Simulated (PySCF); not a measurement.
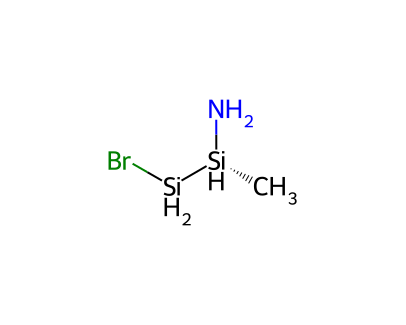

The computed structure is the end point of a GFN2-xTB optimisation. No frequency run is at hand to confirm it as a minimum. Method: PBE0/def2-SVPD, gas phase (PySCF 2.14.0). Excitations: vertical, linear response.

Question: What is the LUMO energy (Kohn–Sham orbital)?

Answer: −0.80 eV.

Question: Estimate the lowest vertical singlet excitation.

Answer: 5.41 eV.

Question: Estimate the dipole moment.

Answer: 2.72 D.

Question: What is the mean static polarisability?

Answer: 98.0 bohr³.

The geometry is semi-empirical. Around Br, Si such bond lengths and angles can be off by a tenth of an ångström or more and by several degrees, and values that hang on the shape move with them.

The TDDFT PBE0/def2-SVPD run behind this (13 atoms in its input) took 26 s of wall time on one thread of Intel Xeon Platinum 8488C, with a peak memory of 0.9 GiB. The host was shared with other jobs, which can slow a run.
